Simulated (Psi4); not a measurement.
**BH2O (SMILES B[O]): a chain of runs**

Aim: a geometry optimisation (USVWN-RPA/STO-3G), then vibrational wavenumbers of BH2O. 

The calculation is run with Psi4 1.11.

## 1. The system as given

BH2O: 4 atoms, total charge 0, spin state doublet. As SMILES, `B[O]`. The coordinates come from a PBE0-D4/def2-TZVP relaxation. The run starts from this shape.

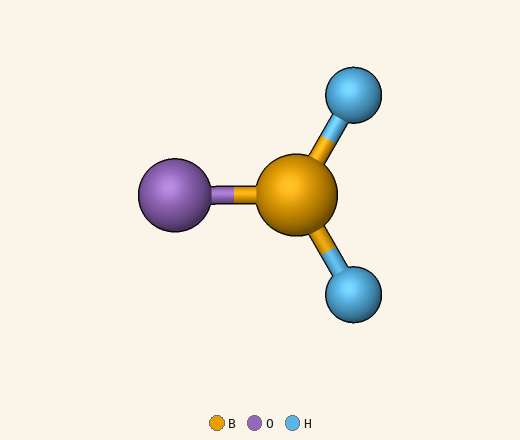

Viewed from a chosen angle; boron amber, oxygen purple, hydrogen blue.

## 2. A geometry optimisation at USVWN-RPA/STO-3G (density fitting) (run 1)

Input file run.py:

```python
import numpy as np
from ase.calculators.psi4 import Psi4
from ase import Atoms
from ase.optimize import LBFGS

atoms = Atoms(['B', 'O', 'H', 'H'], positions=[
    [-0.001100, -0.010300, -0.015100],
    [1.025300, -0.340800, 0.676900],
    [-1.052600, -0.587700, 0.151600],
    [0.083900, 0.878500, -0.833600],
])
calc = Psi4(atoms=atoms, method='svwn', basis='STO-3G', memory='1600MB', num_threads=1, charge=0, multiplicity=2, label='calc', reference='uks')
atoms.calc = calc

opt = LBFGS(atoms)
done = opt.run(fmax=0.01, steps=60)
print('converged:', done)
for s, p in zip(atoms.symbols, atoms.positions):
    print(f'{s:2s} {p[0]:12.6f} {p[1]:12.6f} {p[2]:12.6f}')
```

Started as:

```
$ python run.py
```

calc.dat:

```text
[...]
  Running in c1 symmetry.
[...]
  Nuclear repulsion =   24.886859931722903
[...]
  Multiplicity = 2
[...]
  Nalpha       = 8
  Nbeta        = 7
[...]
    Number of basis functions: 12
[...]
   @DF-UKS iter   1:   -99.32959383180854   -8.62760e-01   5.89891e-03 ADIIS/DIIS
[...]
   @DF-UKS iter   9:   -99.33396773329753   -1.42109e-13   2.75412e-09 DIIS
[...]
   @S^2 Observed:                7.541670200E-01
[...]
    Orbital Energies [Eh]
    ---------------------
    Alpha Occupied:
       1A    -18.460492     2A     -6.232453     3A     -0.890127
       4A     -0.406583     5A     -0.350379     6A     -0.288675
       7A     -0.264675     8A     -0.196937
    Alpha Virtual:
       9A      0.049237    10A      0.396616    11A      0.469492
      12A      0.480613
    Beta Occupied:
       1A    -18.445604     2A     -6.234122     3A     -0.851547
[...]
  @DF-UKS Final Energy:   -99.33396773329753
   => Energetics <=
    Nuclear Repulsion Energy =             24.8868599317229027
    One-Electron Energy =                -185.7484836974459199
    Two-Electron Energy =                  74.3619123657807108
    DFT Exchange-Correlation Energy =     -12.8342563333552313
    Empirical Dispersion Energy =           0.0000000000000000
    VV10 Nonlocal Energy =                  0.0000000000000000
    Total Energy =                        -99.3339677332975270
[...]
 Multipole Moments:
 ------------------------------------------------------------------------------------
     Multipole            Electronic (a.u.)      Nuclear  (a.u.)        Total (a.u.)
 ------------------------------------------------------------------------------------
 L = 1.  Multiply by 2.5417464519 to convert [e a0] to [Debye]
 Dipole X            :          1.2986254           -1.4227580           -0.1241326
 Dipole Y            :         -0.4182395            0.4582174            0.0399779
 Dipole Z            :          0.8756157           -0.9593133           -0.0836976
 Magnitude           :                                                    0.1549594
[...]
  -Total Gradient:
     Atom            X                  Y                   Z
    ------   -----------------  -----------------  -----------------
       1       -0.000078456749     0.000024896992    -0.000052615291
       2        0.000042382516    -0.000013426581     0.000028385939
       3        0.000038742827     0.000045488041    -0.000029265439
       4       -0.000032896285    -0.000047223484     0.000033113555
[...]
```

The script printed:

```text
Step     Time          Energy          fmax
LBFGS:    0 hh:mm:ss    -2702.986082        1.479149
LBFGS:    1 hh:mm:ss    -2702.997926        1.064852
LBFGS:    2 hh:mm:ss    -2703.008212        0.235386
LBFGS:    3 hh:mm:ss    -2703.010423        0.171338
LBFGS:    4 hh:mm:ss    -2703.012475        0.240942
LBFGS:    5 hh:mm:ss    -2703.013807        0.187112
LBFGS:    6 hh:mm:ss    -2703.014692        0.072716
LBFGS:    7 hh:mm:ss    -2703.014919        0.025383
LBFGS:    8 hh:mm:ss    -2703.014941        0.005024
converged: True
B      0.000992    -0.010927    -0.013736
O      1.042681    -0.346413     0.688634
H     -1.043884    -0.561084     0.129351
H      0.056093     0.858001    -0.824192
```

Wall time 6 s (1 thread of AMD EPYC 9R45 (Zen 5), shared host); peak memory 0.29 GiB.

The path in brief:

```
step  energy from the first frame kept (eV)  largest force (eV/Å)
   0                                 0.0000                1.4791
   1                                -0.0118                1.0649
   2                                -0.0221                0.2354
   3                                -0.0243                0.1713
   4                                -0.0264                0.2409
   5                                -0.0277                0.1871
   6                                -0.0286                0.0727
   7                                -0.0288                0.0254
   8                                -0.0289                0.0050
```

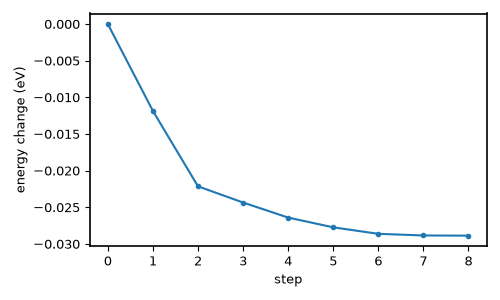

Energy along the run.

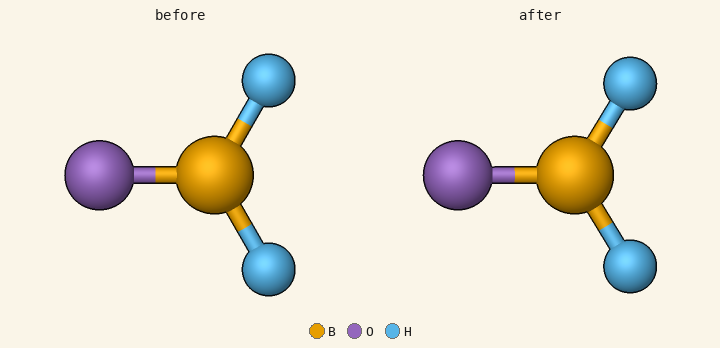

Before and after, at one scale.

After the run. Bond lengths: B1–O2 1.300 Å, B1–H3 1.189 Å, B1–H4 1.190 Å. Angles: O2–B1–H3 121.3°, O2–B1–H4 121.3°, H3–B1–H4 117.4°.

## 3. Vibrational wavenumbers at USVWN-RPA/STO-3G (density fitting) (run 2)

Input file run_ase.py:

```python
import numpy as np
from ase.calculators.psi4 import Psi4
from ase import Atoms
from ase.vibrations import Vibrations

atoms = Atoms(['B', 'O', 'H', 'H'], positions=[
    [-0.008719, -0.007808, -0.020275],
    [1.032971, -0.343294, 0.682095],
    [-1.053594, -0.557965, 0.122811],
    [0.046382, 0.861120, -0.830731],
])
calc = Psi4(atoms=atoms, method='svwn', basis='STO-3G', memory='1600MB', num_threads=1, charge=0, multiplicity=2, label='bh2o', reference='uks')
atoms.calc = calc

vib = Vibrations(atoms, delta=0.01)
vib.run()
vib.summary()
```

Started as:

```
$ python run_ase.py
```

bh2o.dat:

```text
[...]
  Running in c1 symmetry.
[...]
  Nuclear repulsion =   24.906495486634135
[...]
  Multiplicity = 2
[...]
  Nalpha       = 8
  Nbeta        = 7
[...]
    Number of basis functions: 12
[...]
   @DF-UKS iter   1:   -99.32959861550873   -8.60866e-01   5.88140e-03 DIIS/ADIIS
[...]
   @DF-UKS iter   9:   -99.33394195524320   -2.98428e-12   9.86790e-09 DIIS
[...]
   @S^2 Observed:                7.541598382E-01
[...]
    Orbital Energies [Eh]
    ---------------------
    Alpha Occupied:
       1A    -18.460809     2A     -6.232411     3A     -0.890361
       4A     -0.407237     5A     -0.351006     6A     -0.288893
       7A     -0.264893     8A     -0.197209
    Alpha Virtual:
       9A      0.049002    10A      0.399348    11A      0.472596
      12A      0.480611
    Beta Occupied:
       1A    -18.445893     2A     -6.234073     3A     -0.851705
[...]
  @DF-UKS Final Energy:   -99.33394195524320
   => Energetics <=
    Nuclear Repulsion Energy =             24.9064954866341353
    One-Electron Energy =                -185.7822612536258475
    Two-Electron Energy =                  74.3772639111167422
    DFT Exchange-Correlation Energy =     -12.8354400993682294
    Empirical Dispersion Energy =           0.0000000000000000
    VV10 Nonlocal Energy =                  0.0000000000000000
    Total Energy =                        -99.3339419552432048
[...]
 Multipole Moments:
 ------------------------------------------------------------------------------------
     Multipole            Electronic (a.u.)      Nuclear  (a.u.)        Total (a.u.)
 ------------------------------------------------------------------------------------
 L = 1.  Multiply by 2.5417464519 to convert [e a0] to [Debye]
 Dipole X            :          1.2995540           -1.4227578           -0.1232038
 Dipole Y            :         -0.4201132            0.4582170            0.0381038
 Dipole Z            :          0.8677263           -0.9502602           -0.0825339
 Magnitude           :                                                    0.1531108
[...]
  -Total Gradient:
     Atom            X                  Y                   Z
    ------   -----------------  -----------------  -----------------
       1        0.000242756627     0.002204076228    -0.002637523487
       2       -0.000145607303     0.000300563931    -0.000131020229
       3       -0.000035743114     0.000169299329     0.000045036129
       4       -0.000091398092    -0.002664170836     0.002702903239
[...]
```

The script printed:

```text
---------------------
  #    meV     cm^-1
---------------------
  0    4.6i     37.2i
  1    1.6i     13.0i
  2    0.4i      3.4i
  3    0.1       0.8
  4    0.2       1.3
  5    0.7       5.7
  6   85.6     690.4
  7  115.5     931.3
  8  139.0    1121.3
  9  189.7    1529.8
 10  347.4    2801.9
 11  357.7    2885.0
---------------------
Zero-point energy: 0.618 eV
```

It took 16 s on 1 thread of AMD EPYC 9R45 (Zen 5), shared host; peak memory 0.48 GiB.

## 4. What came out

| quantity | value |
| --- | --- |
| run 1, USVWN-RPA/STO-3G: total energy at the end | -99.33397 Eh |
| run 1, USVWN-RPA/STO-3G: dipole moment | 0.39 D |
| run 1, USVWN-RPA/STO-3G: HOMO energy (highest over α and β) | -5.36 eV |
| run 1, USVWN-RPA/STO-3G: LUMO energy (lowest over α and β) | -3.59 eV |
| run 1, USVWN-RPA/STO-3G: ⟨S²⟩ | 0.754 |

In words: The optimisation (run 1, USVWN-RPA/STO-3G) took 8 steps and changed the energy by -0.029 eV.
